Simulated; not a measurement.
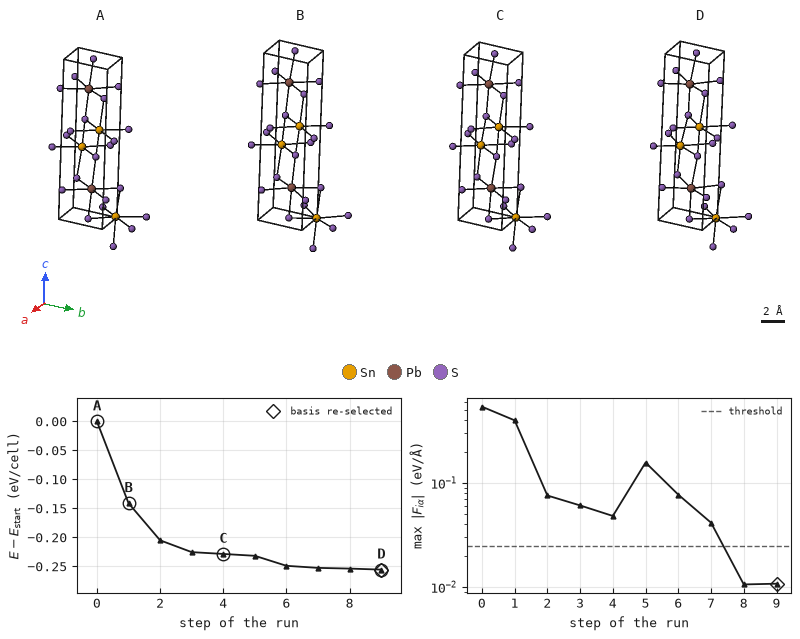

Frames of a relaxation of solid Sn3Pb2S5 (a generated structure, set up in P1) (coarse preliminary run), marked on the history of the run. Style: ball-and-stick. Shown: the cell of the calculation, slightly off an axis.

Method: DFT PBE, scalar-relativistic, plane waves, PAW. (plane-wave cutoff 420 eV; k-point mesh 6 × 6 × 6; occupations gaussian; smearing width 0.2 eV; no spin polarisation; cell and atoms relaxed; force threshold 0.025 eV/Å; at most 60 steps)

Question: What happens along the run?

Answer: The atom that moves furthest relative to the cell is a Sn atom (0.26 Å roughly along [0 −3 −1]). Largest moves by element: Sn 0.26 Å, S 0.22 Å, Pb 0.09 Å. The drawn cell changes as follows: a 4.132 → 4.168 Å (+0.9 %), b 4.210 → 4.241 Å (+0.7 %), c 14.642 → 15.190 Å (+3.7 %), α 97.6° → 97.2°, β 95.9° → 97.9°, γ 89.2° → 90.0°; the volume changes by +5.0 %. Some distances before and after: S–Sn 2.770 → 3.247 Å, S–Sn 2.677 → 3.045 Å, S–Sn 2.832 → 3.144 Å, S–Sn 3.045 → 2.770 Å. Among the angles between lasting bonds that change: Sn–S–Pb 177.3° → 168.9°, S–Sn–S 87.1° → 95.4°, Sn–S–Sn 87.1° → 95.4°. The space group (tolerance 0.01 Å) goes from P1 (No. 1) to Cm (No. 8). Over 8 accepted moves (9 points after the start) the energy falls by 0.255 eV per cell of the calculation. Largest force component: 0.54 eV/Å at the start, 0.011 eV/Å at the end. The pressure goes from 2.30 to −0.02 GPa. At 1 point the geometry stayed and the basis and grid were re-selected for the new cell (energy shift of 1.8 meV per cell of the calculation at most each time). Cost: 7.4 min on 4 threads of Intel(R) Xeon(R) Processor @ 2.70GHz, on a shared host, peak memory 1.6 GiB. From step 0 to 1: Sn and S atoms move most (0.15 Å), volume +6.4 %, energy −0.141 eV per cell of the calculation. From step 1 to 4: an S atom moves most (0.13 Å), volume −2.7 %, energy −87.5 meV per cell of the calculation. From step 4 to 9: an S atom moves most (0.19 Å), volume +1.5 %, energy −27.0 meV per cell of the calculation.
